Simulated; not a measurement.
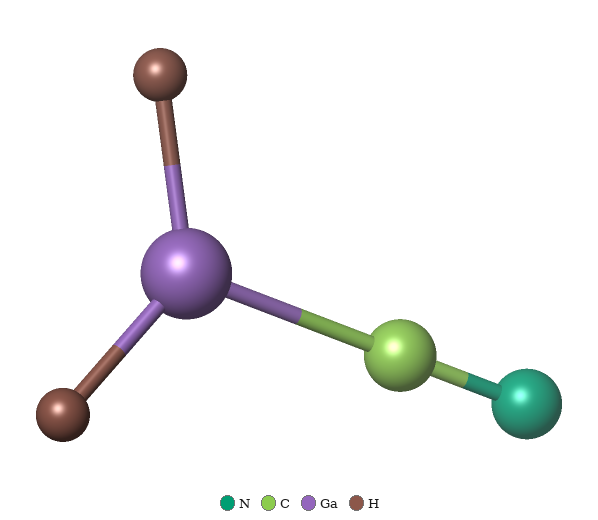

Starting geometry of the run.

Input:

```yaml
crystal:
  periodic: [false, false, false]
  atoms:
    - {symbol: N, position_ang: [1.701374, -1.068412, 1.265963]}
    - {symbol: C, position_ang: [0.876849, -0.554347, 0.644024]}
    - {symbol: Ga, position_ang: [-0.517484, 0.313895, -0.405603]}
    - {symbol: H, position_ang: [-1.747173, -0.563768, -0.764508]}
    - {symbol: H, position_ang: [-0.263566, 1.799032, -0.781276]}
basis:
  gaussian: {orbitals: "6-31G*"}
hamiltonian: {xc: {name: revPBE}, dispersion: d4}
md: {timestep: 0.5 fs, n_steps: 30, ensemble: nvt_langevin, temperature: 300, initial_velocities: maxwell_boltzmann, friction: 0.01, seed: 461}
```

It was started with:

```sh
dft run in.yaml --threads 4 --pin off --events-out ev --progress --plain --max-ram 10444MiB
```

Result (its end):

```
mean field -54924.57072389 eV, -2018.4407448917 hartree, gradient 1.9e-5 eV, S^2 0.000000; 1 other end points of the search recorded, 0 dependent functions left out
the calculation of the forces begins
reference -54924.57077976 eV, -2018.4407469449 hartree; 23, 23 occupied and 46, 46 virtual orbitals, 819 factors
md step    30: t =    15.00 fs  T =    89.8 K  F+E_penalty+E_count = -54924.79589498 eV  E_kin = 0.058015 eV  (26 SCF iters, 3 dispersion substeps)
Total energy: -54924.79595085 eV, -2018.4490218299 hartree
Atom 0 at     1.728226    -1.019262     1.262594 Å, force     2.606063    -1.500796     1.706604 eV/Å
Atom 1 at     0.851430    -0.490057     0.735927 Å, force    -2.506548     1.167825    -1.740422 eV/Å
Atom 2 at    -0.515144     0.298687    -0.412704 Å, force    -0.217617     0.021841     0.406894 eV/Å
Atom 3 at    -1.809039    -0.532062    -0.743305 Å, force     0.160942    -0.003341    -0.076965 eV/Å
Atom 4 at    -0.160117     1.783597    -0.668543 Å, force    -0.042841     0.314471    -0.296111 eV/Å
Dipole moment:    -0.524859     0.275454    -0.420106 e Å
```

The calculation finished and met its thresholds.

Time and hardware: the run behind this (5 atoms in its input) took 12 s of wall time on 4 threads of Arm Neoverse V2. The host was shared, and the program was a development build.
